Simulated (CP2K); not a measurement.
# PM6 run of BSiN2H6F (SMILES NBN[SiH2]F)

What is the vertical ionisation energy of BSiN2H6F at PM6? 

The calculation is run with CP2K 2026.2.

4 further runs of the same task are left out: 1 that didn't finish, 3 set aside as unsound or not needed.

**1. The system as given**

The species is BSiN2H6F (11 atoms), meant as a singlet with charge 0. SMILES: `NBN[SiH2]F`. Geometry: relaxed at GFN2-xTB. This is one conformer, not always the lowest.

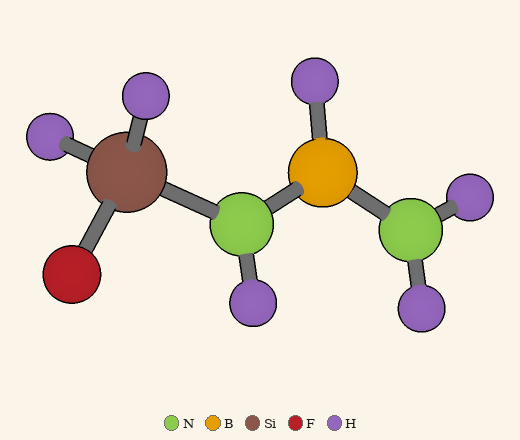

Viewed from a chosen angle; nitrogen green, boron amber, silicon brown, fluorine red, hydrogen purple.

**2. A single-point energy at PM6**

Input file molecule.xyz:

```xyz
11

N     -0.746660     1.405120     1.534660
B     -0.647810     0.227270     0.797010
N      0.305700     0.114110    -0.251820
Si     0.620650    -1.209450    -1.297780
F      1.802790    -0.654070    -2.248230
H     -0.169610     2.213030     1.373070
H     -1.403280     1.536610     2.282280
H     -1.349750    -0.678530     1.034770
H      0.884530     0.927830    -0.407860
H     -0.484480    -1.514390    -2.197360
H      1.187920    -2.367530    -0.618750
```

Input file gas.inp:

```
&GLOBAL
 PROJECT gas
 RUN_TYPE ENERGY
 PRINT_LEVEL MEDIUM
&END GLOBAL

&FORCE_EVAL
 METHOD QS
 &DFT
  ! Quickstep
  &QS
   METHOD PM6
   EPS_DEFAULT 1.0E-10
   &SE
    &COULOMB
     CUTOFF [angstrom] 50
     RC_RANGE [angstrom] 0
    &END COULOMB
    &EXCHANGE
     CUTOFF [angstrom] 50
     RC_RANGE [angstrom] 0
    &END EXCHANGE
   &END SE
  &END QS
  &POISSON
   PERIODIC NONE
   POISSON_SOLVER ANALYTIC
  &END POISSON
  &SCF
   SCF_GUESS ATOMIC
   EPS_SCF 1.0E-07
   MAX_SCF 30
   &OT
    MINIMIZER DIIS
    PRECONDITIONER FULL_SINGLE_INVERSE
   &END OT
   &OUTER_SCF
    EPS_SCF 1.0E-07
    MAX_SCF 5
   &END OUTER_SCF
  &END SCF
  ! extra output
  &PRINT
   &MOMENTS
    PERIODIC F
    REFERENCE COM
    MAX_MOMENT 1
   &END MOMENTS
   &MO_CUBES
    NLUMO 3
    NHOMO -1
    WRITE_CUBE F
   &END MO_CUBES
   &HIRSHFELD OFF
   &END HIRSHFELD
  &END PRINT
 &END DFT
 ! atoms, cell and kinds
 &SUBSYS
  ! box in angstrom
  &CELL
   ABC 13.2 14.6 14.5
   PERIODIC NONE
  &END CELL
  &TOPOLOGY
   COORD_FILE_NAME molecule.xyz
   COORD_FILE_FORMAT XYZ
   &CENTER_COORDINATES
   &END CENTER_COORDINATES
  &END TOPOLOGY
 &END SUBSYS
&END FORCE_EVAL
```

Launch:

```
$ OMP_NUM_THREADS=1 cp2k.psmp -i gas.inp > gas.out 2>&1
```

The program printed:

```text
CP2K| version string:                                       CP2K version 2026.2
[...]
 GLOBAL| Method name                                                        CP2K
[...]
 GLOBAL| Run type                                                         ENERGY
[...]
                             - Atoms:                                         11
[...]
                             - Spherical basis functions:                     31
[...]
 Number of electrons:                                                         30
[...]
     1 OT DIIS     0.80E-01    0.0     0.32537248       -32.3235780201 -3.23E+01
[...]
    18 OT DIIS     0.80E-01    0.0     0.00000009       -38.3829286638 -1.14E-12
  *** SCF run converged in    18 steps ***
  Core-core repulsion energy [eV]:                           1918.81711732152803
  Core Hamiltonian energy [eV]:                             -1708.70965952836673
  Two-electron integral energy [eV]:                        -2509.12012640404146
  Electronic energy [eV]:                                   -2963.26972273038746
  Total energy [eV]:                                        -1044.45260540885943
  Atomic reference energy [eV]:                              1038.26748879141087
  Heat of formation [kcal/mol]:                              -142.63218890326547
[...]
 SE_DIPOLE| Moment [Debye]          1.13155222      -1.73661521      -2.14141478
 SE_DIPOLE| Derivative [a.u.]       0.00000000       0.00000000       0.00000000
 *** WARNING in qs_scf_post_se.F:140 :: Printing of MO cube files not ***
 *** implemented for Semi-Empirical method.                           ***
 ENERGY| Total FORCE_EVAL ( QS ) energy [hartree]            -38.382928663777221
[...]
```

Run time: 0.95 s. Hardware: 1 thread of Arm Neoverse N1, shared host; peak memory 0.14 GiB.

**3. The doublet cation, same level**

molecule.xyz is that of step 2.

Input file calc.inp:

```
&GLOBAL
    PROJECT_NAME calc
    RUN_TYPE ENERGY
    PRINT_LEVEL MEDIUM
&END GLOBAL
&FORCE_EVAL
    METHOD Quickstep
    &DFT
        CHARGE 1
        MULTIPLICITY 2
        UNRESTRICTED_KOHN_SHAM T
        # Quickstep
        &QS
            METHOD PM6
            EPS_DEFAULT 1.0E-10
            &SE
                &COULOMB
                    CUTOFF [angstrom] 50
                    RC_RANGE [angstrom] 0
                &END COULOMB
                &EXCHANGE
                    CUTOFF [angstrom] 50
                    RC_RANGE [angstrom] 0
                &END EXCHANGE
            &END SE
        &END QS
        &POISSON
            PERIODIC NONE
            POISSON_SOLVER ANALYTIC
        &END POISSON
        # self-consistent field
        &SCF
            SCF_GUESS ATOMIC
            EPS_SCF 1.0E-07
            MAX_SCF 100
            &DIAGONALIZATION
                ALGORITHM STANDARD
            &END DIAGONALIZATION
            &MIXING
                METHOD DIRECT_P_MIXING
                ALPHA 0.4
            &END MIXING
        &END SCF
        &PRINT
            &MOMENTS
                PERIODIC F
                REFERENCE COM
                MAX_MOMENT 1
            &END MOMENTS
            &MO ON
                ENERGIES T
                OCCUPATION_NUMBERS T
                NDIGITS 6
                &EACH
                    QS_SCF 0
                &END EACH
                ADD_LAST NUMERIC
            &END MO
            &HIRSHFELD OFF
            &END HIRSHFELD
        &END PRINT
    &END DFT
    &SUBSYS
        &CELL
            ABC 13.2 14.6 14.5
            PERIODIC NONE
        &END CELL
        &TOPOLOGY
            COORD_FILE_NAME molecule.xyz
            COORD_FILE_FORMAT XYZ
            &CENTER_COORDINATES
            &END CENTER_COORDINATES
        &END TOPOLOGY
    &END SUBSYS
&END FORCE_EVAL
```

Launch:

```
$ OMP_NUM_THREADS=1 cp2k.psmp -i calc.inp -o calc.out
```

The program printed:

```text
CP2K| version string:                                       CP2K version 2026.2
[...]
 GLOBAL| Method name                                                        CP2K
[...]
 GLOBAL| Run type                                                         ENERGY
[...]
                             - Atoms:                                         11
[...]
                             - Spherical basis functions:                     31
[...]
 Number of electrons:                                                         15
[...]
     1 P_Mix/Diag. 0.40E+00    0.0     0.35827050       -30.8590030242 -3.09E+01
[...]
    29 DIIS/Diag.  0.49E-07    0.0     0.00000003       -38.0468415204 -1.28E-13
  *** SCF run converged in    29 steps ***
  Core-core repulsion energy [eV]:                           1918.81711732152803
  Core Hamiltonian energy [eV]:                             -1668.08464479840040
  Two-electron integral energy [eV]:                        -2572.07936333127100
  Electronic energy [eV]:                                   -2954.12432646403568
  Total energy [eV]:                                        -1035.30720914250787
  Atomic reference energy [eV]:                              1038.26748879141087
  Heat of formation [kcal/mol]:                                68.26567584800226
[...]
 SE_DIPOLE| Moment [Debye]          3.50997843      -4.56990380      -6.16687788
 SE_DIPOLE| Derivative [a.u.]       0.00000000       0.00000000       0.00000000
 ENERGY| Total FORCE_EVAL ( QS ) energy [hartree]            -38.046841520449227
[...]
```

Run time: 0.5 s. Hardware: 1 thread of Arm Neoverse N1, shared host; peak memory 0.14 GiB.

**4. Outcome**

At PM6:

| quantity | value |
| --- | --- |
| singlet BSiN2H6F: total energy | -38.38293 Eh |
| singlet BSiN2H6F: dipole moment | 2.98 D |
| singlet BSiN2H6F: heat of formation | -142.6 kcal/mol |
| doublet cation: total energy | -38.04684 Eh |
| doublet cation: HOMO energy (highest over α and β) | -15.02 eV |
| doublet cation: heat of formation | 68.3 kcal/mol |
| vertical ionisation energy (to the doublet cation) | 9.145 eV |

The vertical ionisation energy comes to 9.15 eV (882 kJ/mol).
